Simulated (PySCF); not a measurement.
## Run report: C7H11F, NMR shielding calculation

The run: NMR shielding calculation of C7H11F. Method and program: GIAO PBE0/pcSseg-1 NMR shielding, non-relativistic, gas phase (PySCF 2.14.0).

The geometry comes from this level: GFN2-xTB, NEB image 6 of 0 to 8. It belongs to a series of runs on one base structure; here: NEB image 6 of 0 to 8. Figures and captions count atoms from 1; the log counts them from 0 in places.

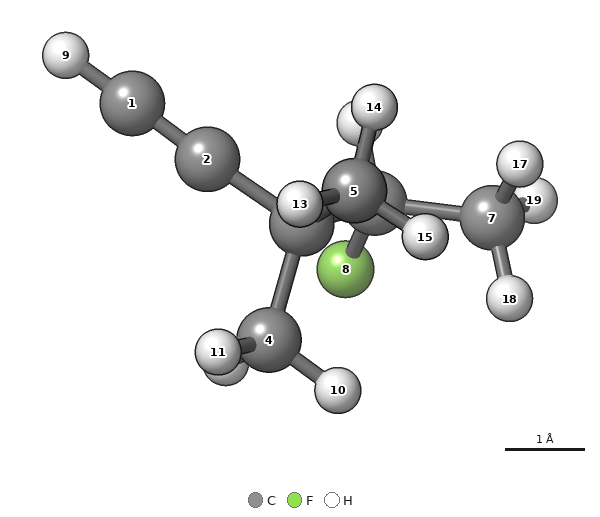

Fig. 1: The input geometry (ball-and-stick view, seen at a tilt; atoms are numbered from 1 in the order of the input). Bond lengths as drawn: C–C 1.20 to 1.56 Å, C–F 1.39 Å and C–H 1.05 to 1.10 Å.

Key numbers

| quantity | value |
| --- | --- |
| outcome | converged |
| total energy | −372.664915 hartree |
| HOMO | −7.79 eV |
| LUMO | 1.18 eV |
| dipole moment | 1.89 D |
| isotropic shielding, C | 86.8 to 167.9 ppm |
| isotropic shielding, F | 379.8 ppm |
| isotropic shielding, H | 26.5 to 30.7 ppm |
| hardware | 1 CPU thread, shared host |
| wall time | 80 s |
| peak memory | 0.87 GiB |

Input file
```
{"job": {"kind": "nmr", "xc": "PBE0", "basis": "pcSseg-1", "pop": false}, "charge": 0, "multiplicity": 1}
C     -1.181300     2.697400    -0.366800
C     -0.852700     1.555700    -0.227800
C     -0.406300     0.180900    -0.028100
C     -1.347400    -0.760400    -0.789800
C     -0.475600    -0.118900     1.474600
C      1.050900     0.080400    -0.565800
C      1.930400    -0.978500     0.083900
F      1.014400    -0.177500    -1.926400
H     -1.483900     3.693700    -0.495000
H     -1.020800    -1.792500    -0.689000
H     -2.355600    -0.668600    -0.391500
H     -1.369500    -0.502200    -1.845700
H     -1.503200    -0.005600     1.813100
H      0.146200     0.575600     2.035700
H     -0.158900    -1.136900     1.684000
H      1.533300     1.063600    -0.476800
H      2.035700    -0.784500     1.146100
H      1.516800    -1.971200    -0.070100
H      2.917700    -0.941400    -0.372100
```

The first line tells a small driver script what to run in PySCF; the rest is the geometry in Å.

Run as:
```bash
OMP_NUM_THREADS=1 python <driver script> task.json out
```

Output
```
coarse grid: 15512 points
cycle   1  E = -372.5241451607  dE =  8.474e-01  |g| = 6.208e-01  |ddm| = 3.834e+00
cycle   2  E = -372.5023531904  dE =  2.179e-02  |g| = 7.581e-01  |ddm| = 1.161e+00
cycle   3  E = -372.6038530236  dE = -1.015e-01  |g| = 1.033e-01  |ddm| = 6.050e-01
cycle   4  E = -372.6056033089  dE = -1.750e-03  |g| = 3.834e-02  |ddm| = 1.114e-01
cycle   5  E = -372.6058306541  dE = -2.273e-04  |g| = 2.180e-02  |ddm| = 4.201e-02
cycle   6  E = -372.6059414354  dE = -1.108e-04  |g| = 4.106e-03  |ddm| = 1.719e-02
cycle   7  E = -372.6059451147  dE = -3.679e-06  |g| = 9.608e-04  |ddm| = 3.869e-03
final grid: 149152 points
cycle   8  E = -372.6648928304  dE = -7.800e-05  |g| = 9.491e-03  |ddm| = 6.641e-02
cycle   9  E = -372.6648826566  dE =  1.017e-05  |g| = 1.186e-02  |ddm| = 1.925e-02
cycle  10  E = -372.6649142847  dE = -3.163e-05  |g| = 2.260e-03  |ddm| = 1.107e-02
cycle  11  E = -372.6649152920  dE = -1.007e-06  |g| = 6.542e-04  |ddm| = 1.952e-03
cycle  12  E = -372.6649153838  dE = -9.184e-08  |g| = 2.435e-04  |ddm| = 6.824e-04
cycle  13  E = -372.6649153954  dE = -1.157e-08  |g| = 4.598e-05  |ddm| = 2.003e-04
cycle  14  E = -372.6649153958  dE = -4.051e-10  |g| = 1.168e-05  |ddm| = 6.274e-05
```

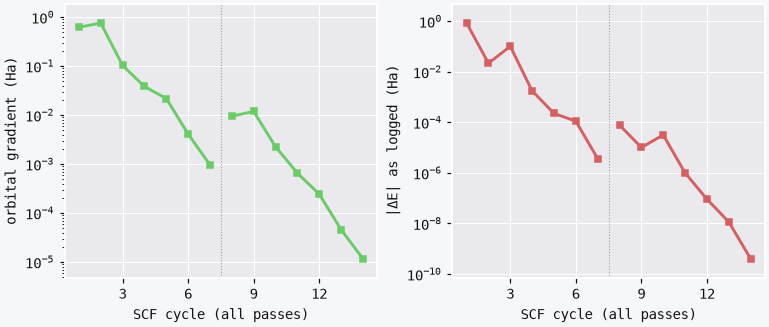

Fig. 2: Convergence of the self-consistent field: orbital gradient and size of the energy change against the SCF cycle. The dotted line marks the change from a coarse to the final integration grid. The first 7 cycles use a coarse grid, the final grid takes over at cycle 8, and the field converges after 14 cycles in all.

```
converged SCF energy = -372.6649153958

GIAO shielding tensors (ppm)
atom      isotropic    diamagn.    paramagn.     s11        s22        s33       span
  0 C      112.511     258.774    -146.264     45.267     49.260    243.005    197.739
  1 C       88.099     264.901    -176.802    -21.758    -14.145    300.201    321.959
  2 C      152.191     238.307     -86.116    144.621    150.323    161.630     17.009
  3 C      163.377     245.061     -81.684    150.770    154.899    184.461     33.691
  4 C      158.055     246.603     -88.548    142.253    151.706    180.207     37.954
  5 C       86.808     241.386    -154.579     56.446     76.474    127.503     71.057
  6 C      167.938     248.206     -80.268    151.469    169.481    182.864     31.394
  7 F      379.800     474.353     -94.554    352.369    388.872    398.158     45.789
  8 H       30.114      34.760      -4.646     24.914     24.996     40.432     15.518
  9 H       30.684      30.346       0.339     26.411     28.832     36.810     10.399
 10 H       30.635      29.537       1.098     26.954     28.592     36.360      9.406
 11 H       29.856      29.360       0.497     25.586     28.304     35.679     10.093
 12 H       30.459      29.860       0.600     26.757     28.472     36.148      9.391
 13 H       30.551      30.261       0.291     27.444     27.693     36.517      9.073
 14 H       30.714      31.232      -0.518     26.386     29.740     36.017      9.630
 15 H       26.471      30.373      -3.903     24.795     26.369     28.248      3.452
 16 H       30.721      30.080       0.641     25.388     30.813     35.961     10.573
 17 H       30.491      30.183       0.309     26.535     29.526     35.413      8.879
 18 H       30.182      27.878       2.305     25.954     27.512     37.081     11.127
```

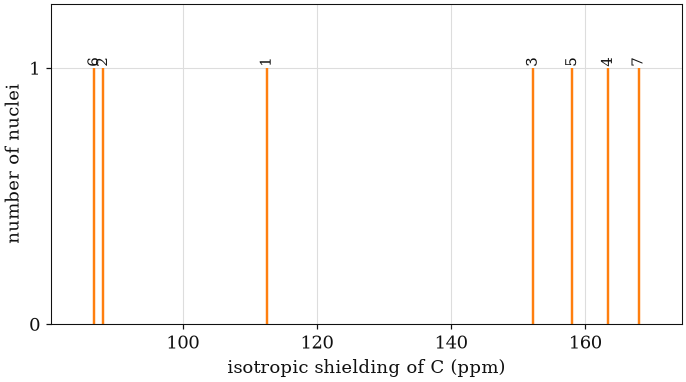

Fig. 3: Isotropic shieldings of the carbon nuclei in this fixed geometry, labelled by atom number; shielding grows to the right, so chemical shift grows to the left. The least shielded is C6 (86.8 ppm), the most shielded C7 (167.9 ppm).

Hardware: one thread of Intel Xeon at 2.5 GHz. The machine was shared with other jobs.
